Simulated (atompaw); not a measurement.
# Pseudopotential generation for Sn

Tin (Sn, Z = 50), core [Ar] 3d10 4s2, reference valence 4p6 4d10 5s2 5p0 (an ion of charge +2), valence charge 20. Computed at this level: PAW (atompaw) potential, PBEsol, scalar-relativistic, made with atompaw 4.2.0.5.

## Results in brief

- outcome: generated
- cutoffs needed: 70 Ry and 100 Ry (the cutoffs, on a coarse ladder, from which the occupation-weighted sum of valence levels, in a spherical-Bessel basis at the reference potential, stays within 10 and 1 mRy of its value at 400 Ry); ghost states and empty shells don't enter this sum
- ghost test: no ghost state below the valence levels in the s, p, d, f channels (spherical-Bessel basis up to 400 Ry, 20 bohr box)
- lowest eigenvalue of the overlap operator S in a Bessel basis (separate test): 0.42 (s channel)
- overlap eigenvalues printed by atompaw (projector basis): 0.153, 0.514, 1.04, 1.06, 19.6, 55.6
- share of each valence orbital outside the PAW sphere: 5s 52 %, 4p 0 %, 5p 72 %, 4d 3 %
- range over which the phases arctan(r u′/u) at the test radius agree within 0.05 rad (a looser test near the poles than one of phase shifts): s: up to about 4.7 Ry; p: over the whole range computed; d: over the whole range computed
- valence energy, all-electron and PAW: −620.2197 and −620.2157 Ry
- hardware: 1 CPU thread, shared host
- wall time: 1.5 s

## Input file
```
Sn 50
GGA-PBESOL scalarrelativistic loggrid 1500 logderivrange -10 5 376
5 5 4 0 0 0
5 1 0
0 0 0
c
c
c
c
v
c
c
v
v
c
v
2
2.10 1.85 1.85 2.06
y
0.05
n
n
y
0.9
n
custom rrkj gramschmidtortho sinc
bessel
2.10
2.10
1.30
2.10
1.70
2.10
```

The lines that ask for output files, and the closing END, are left off the end of the input.

Launched with:
```bash
atompaw < Sn.input > Sn.log
```

## The program's output
```
 Completed calculations for Sn (AE)

 Exchange-correlation type: GGA, Perdew-Burke-Ernzerhof modified (PBEsol)

 Radial integration grid is logarithmic
 r0 =   1.7396511E-04 h =   8.6982553E-03   n =      1500 rmax =   8.0000000E+01

 Scalar relativistic calculation

 AEatom converged in  24 iterations
   nz     =  50.00
   delta  =       1.035280416297E-15

 All Electron Orbital energies:
  n  l      occupancy      energy
  1  0      2.0000000E+00 -2.1326888E+03
  2  0      2.0000000E+00 -3.2307373E+02
  3  0      2.0000000E+00 -6.3366684E+01
  4  0      2.0000000E+00 -1.1116234E+01
  5  0      2.0000000E+00 -1.9227704E+00
  2  1      6.0000000E+00 -2.9020587E+02
  3  1      6.0000000E+00 -5.2627546E+01
  4  1      6.0000000E+00 -7.8687818E+00
  5  1      0.0000000E+00 -1.3075498E+00
  3  2      1.0000000E+01 -3.6083282E+01
  4  2      1.0000000E+01 -3.1754554E+00

 Total energy
   Total                    :   -12347.37163932276053

 ---
 Completed calculations for Sn (SC)

 Exchange-correlation type: GGA, Perdew-Burke-Ernzerhof modified (PBEsol)

 Radial integration grid is logarithmic
 r0 =   1.7396511E-04 h =   8.6982553E-03   n =      1500 rmax =   8.0000000E+01

 Scalar relativistic calculation

 SCatom converged in   4 iterations
   nz     =  50.00
   delta  =       1.332358128252E-16

 Valence Electron Orbital energies:
  n  l      occupancy      energy
   5  0      2.0000000E+00 -1.9227704E+00
   4  1      6.0000000E+00 -7.8687818E+00
   5  1      0.0000000E+00 -1.3075498E+00
   4  2      1.0000000E+01 -3.1754554E+00

 Total energy
   Total                    :   -12347.37163931373652
   Valence                  :     -620.21974214924364

 PAW parameters:
       lmax =            2
         rc =    2.1087083760710090
        irc =         1082
   rc_shape =    1.8507487545740160
    rc_vloc =    1.8507487545740160
    rc_core =    2.0723384543454477
   Vloc: truncated form - Vps(r)=A.sin(qr)/r for r<rc
   Projector type: RRKJ pseudization + Gram-Schmidt ortho.
   Sinc^2 compensation charge shape zeroed at   1.8507E+00

 Number of basis functions     6
 No.   n  nodes  l      Energy         Cp coeff         Occ
  1    5    4    0   -0.1922770E+01  0.1000000E+01  0.2000000E+01
  2  999    5    0    0.5000000E-01  0.2568248E-01  0.0000000E+00
  3    4    2    1   -0.7868782E+01  0.1000000E+01  0.6000000E+01
  4    5    3    1   -0.1307550E+01  0.7208071E+00  0.0000000E+00
  5    4    1    2   -0.3175455E+01  0.1000000E+01  0.1000000E+02
  6  999    2    2    0.9000000E+00  0.6384035E+00  0.0000000E+00

 Eigenvalues of overlap operator (in the basis of projectors):
    1        1.53266439E-01
    2        5.14228019E-01
    3        1.04153354E+00
    4        1.05644902E+00
    5        1.96106155E+01
    6        5.56107296E+01

 Orbital leakage outside PAW augmentation regions
   orb  is_core?  %out_of_sphere
   1 0    T           0.00
   2 0    T           0.00
   3 0    T           0.00
   4 0    T           0.06
   5 0    F          51.59
   2 1    T           0.00
   3 1    T           0.00
   4 1    F           0.25
   5 1    F          71.53
   3 2    T           0.00
   4 2    F           3.22

 Summary of PAW energies
   Total valence energy     :   -620.21566553455250
   Smooth energy            :    128.77576586481229
   One center               :   -748.99143139936484
   Smooth kinetic           :     91.17459959323529
   Vloc energy              :     39.88091315440419
   Smooth exch-corr         :    -21.02965435197179
   One-center xc            :   -302.05938229362027
```

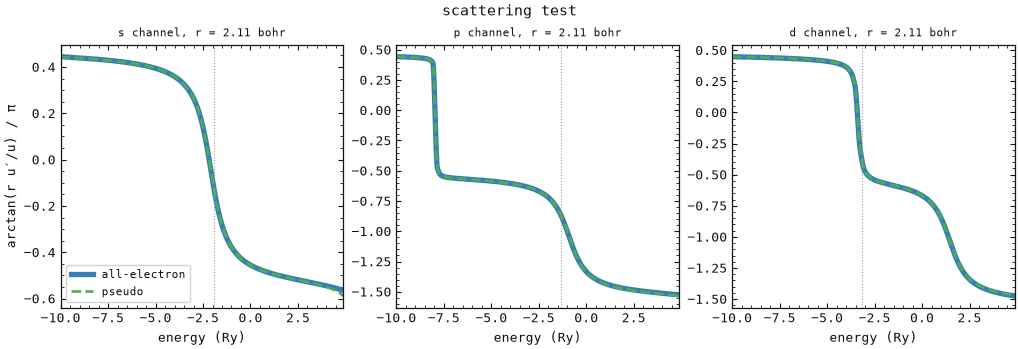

Fig. 1: Unwrapped phase arctan(r u′/u) in units of π against energy, all-electron (solid) and pseudo (dashed); the pseudo phase is matched to the all-electron one at the reference energy. Here u = r R(r). A near-vertical step is a level narrower than the spacing of the points behind the curves. The dotted line marks the reference energy of the channel.

- Range over which the phases agree within 0.05 rad: s: up to about 4.7 Ry; p: over the whole range drawn; d: over the whole range drawn.
- Ghost states: the plot shows none: the two phases stay within 0.08 rad of each other in all channels drawn. The separate test gives: no ghost state below the valence levels in the s, p, d, f channels.

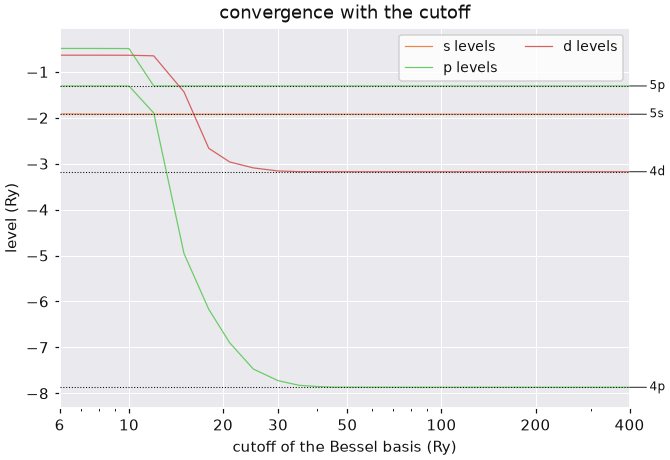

Fig. 2: The pseudo-atom Hamiltonian at the reference potential is diagonalised in spherical Bessel functions (20 bohr box) up to the cutoff. Curves: the lowest levels of each channel that holds a bound state. Dotted lines: the all-electron valence levels.

- Ghost states: no ghost state below the valence levels in the s, p, d, f channels. The curves of the valence states settle on the dotted lines.
- All-electron valence levels: 5s: -1.92 Ry; 4p: -7.9 Ry; 5p: -1.31 Ry; 4d: -3.2 Ry.

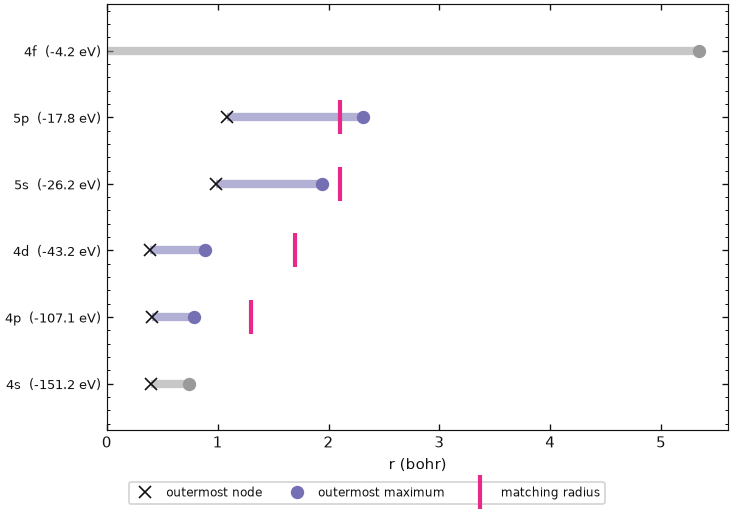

Fig. 3: Outer shells of the all-electron reference atom: each bar runs from the outermost node (or the nucleus) to the outermost maximum of u(r); the tick is the radius chosen for the pseudo-wave. Shells without a tick have no pseudo-wave of their own. Levels, nodes and maxima are from ld1.x, scalar-relativistic.

- Radii against the shells: 4p: 1.30 bohr, outside the maximum; 4d: 1.70 bohr, outside the maximum; 5s: 2.10 bohr, outside the maximum; 5p: 2.10 bohr, between node and maximum.
